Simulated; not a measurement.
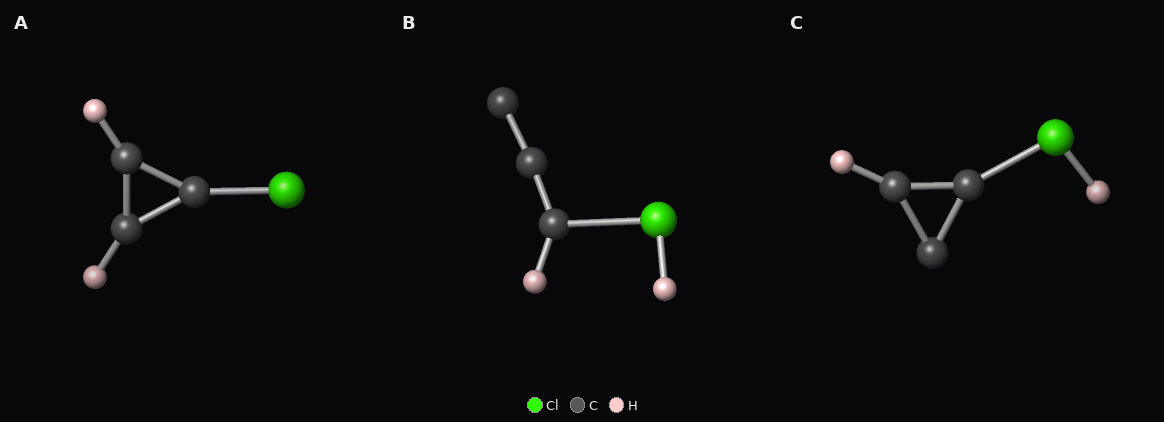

3 stationary structures of one formula. Charge +1, singlet. Geometries: PBE0-D4/def2-TZVP. Electronic energies: RHF-CCSD(T) (frozen core)/def2-TZVPP, without zero-point energy. No frequency run is at hand to confirm each as a minimum.

Rank them by energy, lowest first.

A is lowest (C2v); C lies 4.005 eV above it (Cs), B lies 4.537 eV above it (Cs).

Cost: 3 timed runs behind this (CCSD(T)/def2-TZVPP; inputs of 6 atoms) took 6 to 28 s of wall time each, on 2 threads of Arm Neoverse V2. The hosts were shared, so the times are rough. The program was a development build.
